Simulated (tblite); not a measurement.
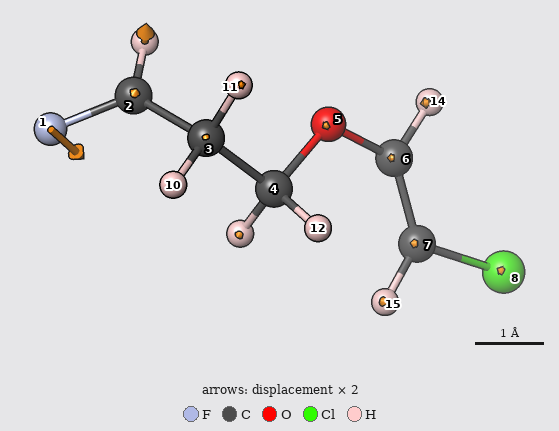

A relaxation of C5H7ClFO (multiplicity 2). The starting structure is drawn; orange arrows show the displacements, magnified 2 times. The two geometries are superimposed by the best rigid fit.

The picture is a ball-and-stick view, seen at a tilt.

All numbers below come from GFN2-xTB geometry optimisation, gas phase (tblite 0.8.0). 

> Atoms of which element are displaced furthest, and by how much?

Fluorine: up to 0.48 Å, against 0.22 Å for hydrogen.

> What happened in the run?

The energy falls by 10.4 kJ/mol in 68 geometry steps. The F atom moves most after the best rigid fit: 0.48 Å. By element the largest moves are F 0.48 Å, H 0.22 Å, C 0.08 Å, Cl 0.06 Å, O 0.06 Å. Some distances before and after: C–C 1.500 → 1.472 Å, C–C 1.520 → 1.547 Å, C–O 1.434 → 1.413 Å, C–H 1.078 → 1.098 Å. Among the angles between lasting bonds that change: F–C–C 122.3° → 117.0°, C–C–H 111.4° → 107.9°, C–C–H 110.0° → 107.5°. Cost: 0.44 s on 1 thread of Arm Neoverse V1 (shared host).
